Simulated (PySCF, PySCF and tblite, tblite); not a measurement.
# Ni(allyl)Me(PH3) (C₄H₁₁NiP): a path driven as spin, and NMR exchange, part 2 of 2

PySCF and tblite. Atoms count from 0. Earlier steps stand in the parts before.

## (9) Shieldings, end: PBE0/pcSseg-2+pcSseg-1 in cyclohexane

What the job is given:

```
{"job": {"kind": "nmr", "xc": "PBE0", "basis": {"default": "pcSseg-1", "Ni": "pcSseg-2"}, "solvent": "cyclohexane", "pop": false}, "charge": 0, "multiplicity": 1}
Ni    -0.165613     0.799521    -0.622602
C     -0.139139     0.481592     1.203028
C      0.588830    -0.391536     2.113256
C      0.043056    -1.412198     2.773806
H     -1.233199     0.436272     1.387027
H      0.252251     1.537275     1.239820
H      1.645323    -0.185935     2.237964
H     -1.000322    -1.658946     2.664900
H      0.619299    -2.037981     3.432744
C      0.207944    -1.082986    -0.912348
H      1.120826    -1.061253    -1.526705
H     -0.643467    -1.393304    -1.537641
H      0.337929    -1.804825    -0.108838
P     -0.368060     1.701966    -2.590451
H     -0.393649     0.979017    -3.773553
H      0.545001     2.637515    -3.058146
H     -1.476591     2.473572    -2.913356
```

What it wrote:

```text
coarse grid: 61768 points
cycle   1  E = -1981.5164174583  dE =  2.589e+01  |g| = 9.447e+00  |ddm| = 1.638e+01
cycle   2  E = -1726.9647510473  dE =  2.546e+02  |g| = 4.859e+01  |ddm| = 2.310e+01
cycle   3  E = -1875.5997145678  dE = -1.486e+02  |g| = 3.213e+01  |ddm| = 8.387e+00
cycle   4  E = -1908.6260355510  dE = -3.303e+01  |g| = 2.802e+01  |ddm| = 4.430e+00
cycle   5  E = -1921.6234932760  dE = -1.300e+01  |g| = 2.620e+01  |ddm| = 2.196e+00
cycle   6  E = -1932.2462713410  dE = -1.062e+01  |g| = 2.523e+01  |ddm| = 2.206e+00
cycle   7  E = -1936.1395604854  dE = -3.893e+00  |g| = 2.436e+01  |ddm| = 1.708e+00
cycle   8  E = -1940.1501738731  dE = -4.011e+00  |g| = 2.391e+01  |ddm| = 1.075e+00
cycle   9  E = -1944.8407296240  dE = -4.691e+00  |g| = 2.315e+01  |ddm| = 1.086e+00
cycle  10  E = -1754.1170459158  dE =  1.907e+02  |g| = 1.948e+01  |ddm| = 7.691e+01
cycle  11  E = -1902.1879198773  dE = -1.481e+02  |g| = 2.533e+01  |ddm| = 7.741e+01
cycle  12  E = -1917.1948527701  dE = -1.501e+01  |g| = 2.387e+01  |ddm| = 4.287e+00
cycle  13  E = -1913.9922286705  dE =  3.203e+00  |g| = 2.453e+01  |ddm| = 6.199e-01
cycle  14  E = -1917.0085402954  dE = -3.016e+00  |g| = 2.395e+01  |ddm| = 8.764e-01
cycle  15  E = -1909.9632375290  dE =  7.045e+00  |g| = 2.491e+01  |ddm| = 1.896e+00
cycle  16  E = -1911.6438753239  dE = -1.681e+00  |g| = 2.467e+01  |ddm| = 6.410e-01
cycle  17  E = -1914.2038843206  dE = -2.560e+00  |g| = 2.431e+01  |ddm| = 1.586e+00
cycle  18  E = -1900.1428241071  dE =  1.406e+01  |g| = 2.730e+01  |ddm| = 4.302e+00
cycle  19  E = -1621.7306642310  dE =  2.784e+02  |g| = 2.866e+01  |ddm| = 1.097e+02
cycle  20  E = -1963.0820106447  dE = -3.414e+02  |g| = 9.135e+00  |ddm| = 1.104e+02
cycle  21  E = -1896.8440126649  dE =  6.624e+01  |g| = 1.770e+01  |ddm| = 2.684e+01
cycle  22  E = -1936.7167816677  dE = -3.987e+01  |g| = 1.331e+01  |ddm| = 2.253e+01
cycle  23  E = -1989.3810120637  dE = -5.266e+01  |g| = 6.703e+00  |ddm| = 2.343e+01
cycle  24  E = -1981.1269811286  dE =  8.254e+00  |g| = 8.505e+00  |ddm| = 2.559e+01
cycle  25  E = -2003.4292881816  dE = -2.230e+01  |g| = 6.273e+00  |ddm| = 1.606e+01
cycle  26  E = -2007.3403531079  dE = -3.911e+00  |g| = 2.429e+00  |ddm| = 6.239e+00
cycle  27  E = -2007.8659845122  dE = -5.256e-01  |g| = 9.219e-01  |ddm| = 1.109e+00
cycle  28  E = -2007.9981698177  dE = -1.322e-01  |g| = 6.070e-01  |ddm| = 1.284e+00
cycle  29  E = -2008.0783193900  dE = -8.015e-02  |g| = 2.026e-01  |ddm| = 4.454e-01
cycle  30  E = -2008.0847508351  dE = -6.431e-03  |g| = 7.611e-02  |ddm| = 1.514e-01
final grid: 128888 points
cycle  31  E = -2008.0757129540  dE =  9.022e-03  |g| = 3.097e-01  |ddm| = 1.888e-01
cycle  32  E = -2007.7892994227  dE =  2.864e-01  |g| = 1.774e+00  |ddm| = 8.487e-01
cycle  33  E = -2008.0843553056  dE = -2.951e-01  |g| = 7.993e-02  |ddm| = 7.359e-01
cycle  34  E = -2008.0859248146  dE = -1.570e-03  |g| = 1.209e-02  |ddm| = 7.077e-02
cycle  35  E = -2008.0859420302  dE = -1.722e-05  |g| = 8.580e-03  |ddm| = 1.210e-02
cycle  36  E = -2008.0859540001  dE = -1.197e-05  |g| = 3.686e-03  |ddm| = 5.895e-03
cycle  37  E = -2008.0859556981  dE = -1.698e-06  |g| = 3.956e-04  |ddm| = 2.174e-03
cycle  38  E = -2008.0859557534  dE = -5.528e-08  |g| = 3.775e-04  |ddm| = 7.297e-04
cycle  39  E = -2008.0859557859  dE = -3.257e-08  |g| = 9.677e-05  |ddm| = 3.556e-04
cycle  40  E = -2008.0859557903  dE = -4.382e-09  |g| = 7.327e-05  |ddm| = 2.064e-04
cycle  41  E = -2008.0859557921  dE = -1.747e-09  |g| = 2.942e-05  |ddm| = 1.205e-04
cycle  42  E = -2008.0859557923  dE = -1.842e-10  |g| = 1.654e-05  |ddm| = 2.992e-05
converged SCF energy = -2008.0859557923

GIAO shielding tensors (ppm)
atom      isotropic    diamagn.    paramagn.     s11        s22        s33       span
  0 Ni   -3812.170    2289.988   -6102.158  -7486.628  -2378.904  -1570.978   5915.650
  1 C      114.310     250.478    -136.168     69.178    122.895    150.856     81.678
  2 C       33.312     252.621    -219.308    -94.418     30.683    163.673    258.091
  3 C       68.686     253.976    -185.290    -40.364     89.211    157.209    197.574
  4 H       27.957      31.880      -3.923     25.102     28.269     30.499      5.397
  5 H       30.325      30.853      -0.528     26.443     31.155     33.378      6.934
  6 H       25.044      30.754      -5.710     23.073     24.428     27.632      4.559
  7 H       26.643      31.721      -5.078     23.366     25.790     30.772      7.406
  8 H       26.562      28.477      -1.915     23.393     25.890     30.403      7.009
  9 C      172.993     246.642     -73.649    145.158    173.016    200.806     55.648
 10 H       31.089      30.463       0.627     26.435     30.183     36.650     10.215
 11 H       31.084      30.567       0.517     26.099     30.141     37.011     10.911
 12 H       33.780      32.389       1.391     30.166     31.843     39.330      9.164
 13 P      549.027     968.451    -419.424    527.407    543.644    576.032     48.625
 14 H       29.315      28.473       0.842     25.474     26.053     36.418     10.945
 15 H       28.883      28.101       0.782     23.688     26.011     36.951     13.263
 16 H       28.927      28.061       0.867     23.780     26.195     36.807     13.027
```

Wall time 55 s (1 thread of Arm Neoverse V2, shared host); peak memory 1.2 GiB.

Key values: HOMO -5.56 eV, LUMO -1.31 eV; dipole 4.51 D.

## (10) Kinetics and line shapes

What the job is given:

```
{"job": {"charge": 0, "mult": 1, "kind": "path", "smiles": "[CH3][Ni+]12(<-[PH3])<-[CH2]=[CH]->1[CH2-]->2", "motion": "spin", "what": "turn of an eta-3 ligand about the metal axis", "atoms": [0, 1, 2, 3], "drives": [{"terms": [["t", [9, 0, [1, 2, 3], 1], 0.5], ["t", [13, 0, [1, 2, 3], 1], 0.5]], "by": 180, "n": 12}], "study": "path", "level": {"kind": "nmr", "xc": "PBE0", "basis": {"default": "pcSseg-1", "Ni": "pcSseg-2"}, "solvent": "cyclohexane"}, "fields": [90, 600, 900], "first": 3, "seed": 626}, "charge": 0, "multiplicity": 1}
Ni     0.059700    -0.003271    -0.079997
C      1.231609    -0.211715     1.448329
C     -0.094136    -0.478198     1.876094
C     -1.092385     0.446921     1.621838
H      1.594998     0.817926     1.531985
H      1.992994    -0.959475     1.639668
H     -0.357866    -1.480173     2.206791
H     -0.837928     1.508712     1.571082
H     -2.117739     0.233899     1.899471
C      1.546786    -0.439273    -1.308964
H      1.639569     0.380141    -2.036922
H      1.220051    -1.337039    -1.858500
H      2.542137    -0.638952    -0.905625
P     -1.438988     0.427020    -1.536180
H     -1.216447     0.355132    -2.902531
H     -2.049023     1.670072    -1.590490
H     -2.630321    -0.279718    -1.585946
```

What it wrote:

```text
stationary points (kcal/mol above the start)
  n  kind          group   xTB      DFT    lowest mode
  0  minimum      C1       0.00     0.00      61.9
  1  saddle       C1      16.55    29.24     -39.2
  2  minimum      C1      15.02    29.16      18.1

GFN2-xTB energies: T/K, barrier G, reaction G (kcal/mol), k forward, k back (1/s)
 150.00    15.04    13.14   3.88e-10   5.36e+09
 200.00    14.94    12.90   0.000199    2.5e+10
 250.00    14.85    12.67      0.547   6.49e+10
 298.15    14.77    12.44       92.2   1.22e+11
 350.00    14.71    12.21   4.77e+03   2.01e+11
 400.00    14.66    11.99   8.14e+04   2.91e+11
 500.00    14.61    11.58    4.3e+06   4.98e+11

PBE0/pcSseg-1 Ni:pcSseg-2 + D3(BJ), IEF-PCM cyclohexane energies: T/K, barrier G, reaction G (kcal/mol), k forward, k back (1/s)
 150.00    27.72    27.27   1.28e-28   6.93e+11
 200.00    27.62    27.04   2.74e-18    9.6e+11
 250.00    27.53    26.80   4.46e-12    1.2e+12
 298.15    27.46    26.58   4.64e-08   1.41e+12
 350.00    27.39    26.35   5.73e-05   1.62e+12
 400.00    27.35    26.13    0.00956    1.8e+12
 500.00    27.29    25.72       12.3   2.14e+12
```

Barriers by level (kcal/mol; entropies in cal/(mol K)). Zero-point and thermal terms come from xTB in every row. ΔG‡ leaves symmetry out; the rate counts one path; effective ΔG‡, where given, is the barrier that would give that rate by Eyring's equation alone:

| level | ΔE‡ | with zero-point | ΔH‡ | ΔS‡ | ΔG‡ (298 K) | ΔE of reaction | k at 298 K (1/s) | effective ΔG‡ |
| --- | --- | --- | --- | --- | --- | --- | --- | --- |
| GFN2-xTB | 16.55 | 15.31 | 15.44 | 2.3 | 14.77 | 15.02 | 92 | 14.77 |
| PBE0/pcSseg-1 Ni:pcSseg-2 + D3(BJ), IEF-PCM cyclohexane | 29.24 | 28.00 | 28.13 | 2.3 | 27.46 | 29.16 | 4.6e-08 | 27.46 |

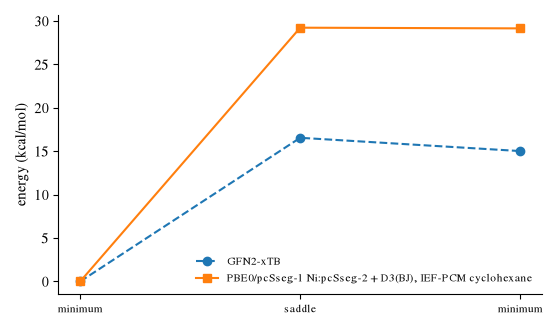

The xTB stationary points, at both levels.

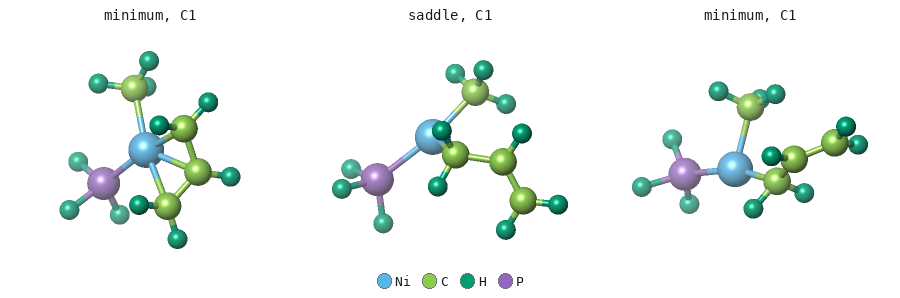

The stationary points in order.

Sites that the driver pairs across this motion, and where their lines would merge (no couplings; faster rotations or exchange between molecules can average them sooner):

```csv
nucleus,sites: shielding (ppm),proton frequency (MHz),spread (Hz),coalescence (K),lines at 298 K
³¹P,P13: 501.6; P13 (end): 549.0,900,17300,not given,–
¹³C,C3: 120.3; C3 (end): 68.7,900,11683,not given,–
¹³C,C2: 65.2; C2 (end): 33.3,900,7218,not given,–
¹³C,C9: 191.8; C9 (end): 173.0,900,4258,not given,–
¹H,H7: 29.92; H7 (end): 26.64,900,2953,not given,–
¹H,H5: 28.21; H5 (end): 30.32,900,1899,not given,–
¹H,H8: 28.30; H8 (end): 26.56,900,1560,not given,–
¹³C,C1: 121.1; C1 (end): 114.3,900,1536,not given,–
```

A dash: the driver gave no coalescence for this row (it judged the minor form too scarce).

Rows that set an atom against itself at the end compare its shielding in the two forms.

## (11) Summary of results

The summary covers parts 1 to 2.

| quantity | value |
| --- | --- |
| barrier (PBE0/pcSseg-1 Ni:pcSseg-2 + D3(BJ), IEF-PCM cyclohexane) | ΔE‡ 29.2, ΔG‡(298 K) 27.5 kcal/mol |
| barrier (GFN2-xTB) | ΔE‡ 16.6 kcal/mol |
| rate at 298 K | 4.6e-08 s⁻¹ |
| end of the path | 29.2 kcal/mol from the start |
| stages that failed or stayed incomplete | 1 |

In words: The barrier is 29.2 kcal/mol at the DFT level (xTB: 16.6); with thermal terms and the count of paths the DFT value gives a rate of 4.6e-08 s⁻¹ at 298 K. An error of 1.4 kcal/mol changes that rate tenfold. It was not proven that each saddle links the two ends. Bonds changed along the way.
